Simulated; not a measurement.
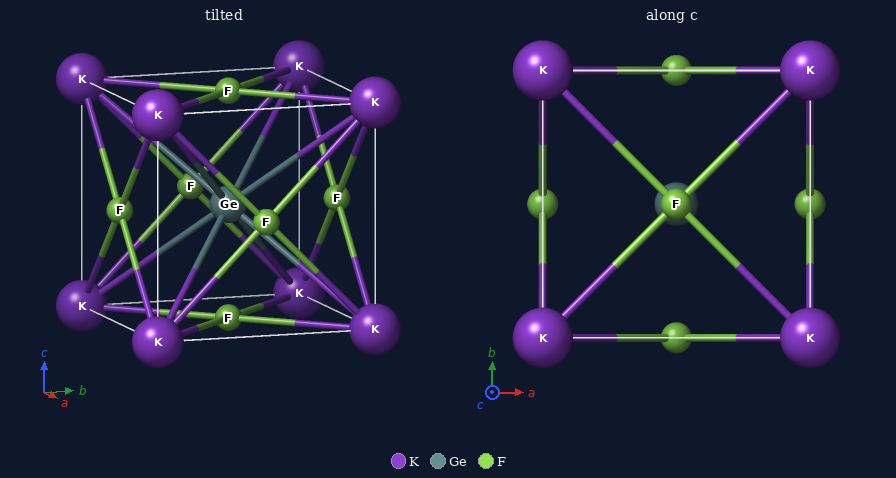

Shown here is a ball-and-stick view of the crystal, taken slightly off an axis and along the c axis. Atoms at the boundary of the conventional unit cell (the box) are drawn once for each face, edge or corner they touch.

KGeF3, cubic perovskite, space group Pm-3m (No. 221), a = 4.300 Å, b = 4.300 Å, c = 4.300 Å, α = 90.00°, β = 90.00°, γ = 90.00°. Origin of the cell: a structure type filled with these elements by a generator (whether the compound takes this form wasn't checked). The cell was then strained or its atoms displaced on purpose. A calculation with the program used it as input.

This one geometry was computed with an electronic-structure code (DFT, plane waves, PAW) at three levels of theory: PBE, r2SCAN and HSE06. It was relaxed with r2SCAN and then strained.

### Which level gives the highest pressure at this volume, and what does that say about its equilibrium volume?

Highest: PBE (6.6 GPa), which points to the largest equilibrium volume. Lowest, with the smallest volume: r2SCAN (4.0 GPa). Levels within 0.5 GPa of each other can't be told apart.

### How does the band gap change with the level of theory?

PBE: a gap of 1.48 eV, direct; r2SCAN: a gap of 1.71 eV, direct; HSE06: a gap of 2.35 eV, direct.

### Collect the results in a table.

| level | cutoff (eV) | k-mesh of the run's cell | gap (eV) | pressure (GPa) |
| --- | --- | --- | --- | --- |
| PBE | 420 | 6×6×6 | 1.48 | 6.6 |
| r2SCAN | 500 | 6×6×6 | 1.71 | 4.0 |
| HSE06 | 420 | 4×4×4 | 2.35 | 5.4 |

Gaps are taken on the k-mesh, the band path or extra points of each run.

Wall time of the runs with 5 atoms in the input: PBE single point, 2 s; r2SCAN single point, 4.1 s; HSE06 single point, 45 s. They ran on 2 threads of Arm Neoverse V1. Launch command: `dft run input.yaml --threads 2 --pin off --max-ram 2211MiB --backend cpu --events-out ev --progress --plain --runs-dir out`. This isn't a like-for-like benchmark. The hosts were shared, and the program was a development build.
